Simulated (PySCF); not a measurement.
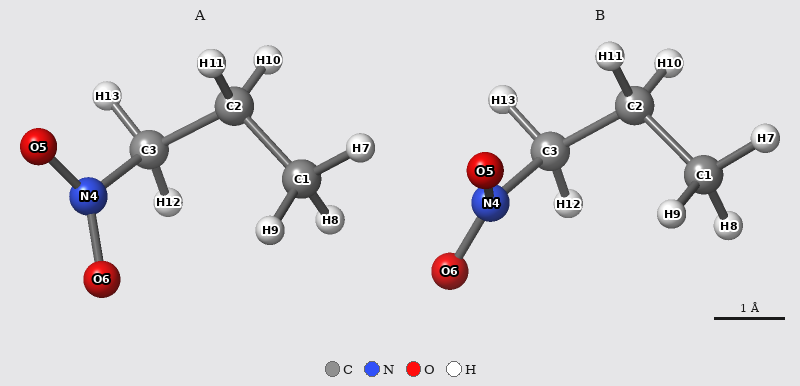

Two geometries of C3H7NO2, drawn at one scale. One is the start of a relaxation, the other its converged end. Style: ball-and-stick. Shown at a tilt.

The calculation used PBE0-D3(BJ)/def2-SVP geometry optimisation, gas phase (PySCF). 

> Which of the two is the end point?

Structure B is the relaxed one. The start comes from GFN2-xTB. Its atoms were then displaced at random by about 0.01 Å. O6 moves most after the best rigid fit: 0.96 Å. By element the largest moves are O 0.96 Å, H 0.33 Å, C 0.12 Å, N 0.10 Å. Near-neighbour distances that change, for instance: C1–C2 1.491 → 1.520 Å, N4–O5 1.188 → 1.209 Å, C2–H10 1.082 → 1.103 Å, C2–C3 1.524 → 1.512 Å. Among the angles between lasting bonds that change: C2–C3–N4 109.7° → 112.6°, H12–C3–H13 110.9° → 108.4°, C2–C1–H9 113.4° → 111.0°. Among other motions, groups turn about C3–N4 by about 50°. After 16 geometry steps the energy has fallen by 11.8 kJ/mol.

Cost: the PBE0-D3(BJ)/def2-SVP geometry optimisation behind this (13 atoms in its input) took 82 s (wall time) on one thread of Arm Neoverse V1, with a peak memory of 0.52 GiB. The host was shared with other jobs, which can slow a run.
